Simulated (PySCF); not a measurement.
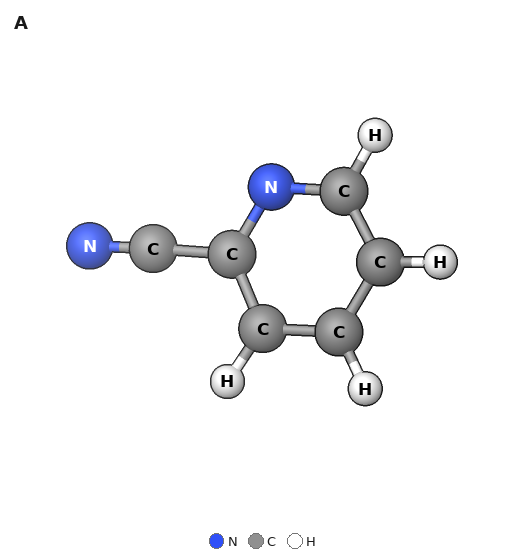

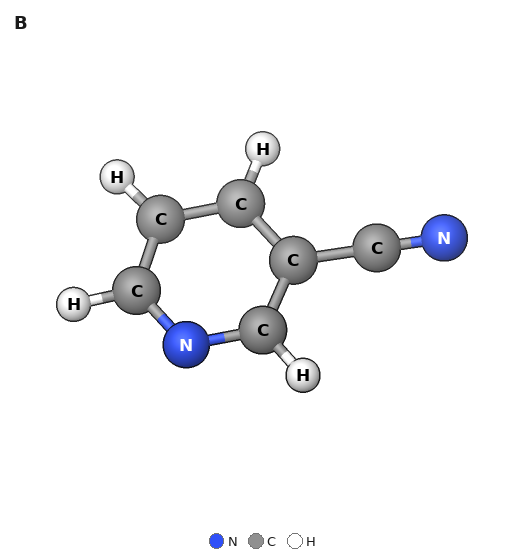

2 stationary structures of one formula. Geometries: PBE0-D3(BJ)/def2-SVP. Electronic energies: PBE0-D3(BJ)/def2-SVP (PySCF 2.14.0), without zero-point energy. No frequency run is at hand to confirm each as a minimum.

Question: Are they conformers, stereoisomers or constitutional isomers?

Answer: They are constitutional isomers of C6H4N2: A `N#Cc1ccccn1`, B `N#Cc1cccnc1`.

Question: Rank them by energy, lowest first.

Answer: B is lowest; A lies 1.1 kcal/mol above it.

Cost: of two timed runs behind this (PBE0-D3(BJ)/def2-SVP geometry optimisation; inputs of 12 atoms), the shorter took 22 s of wall time and the longer 33 s, on one thread (processor not recorded).
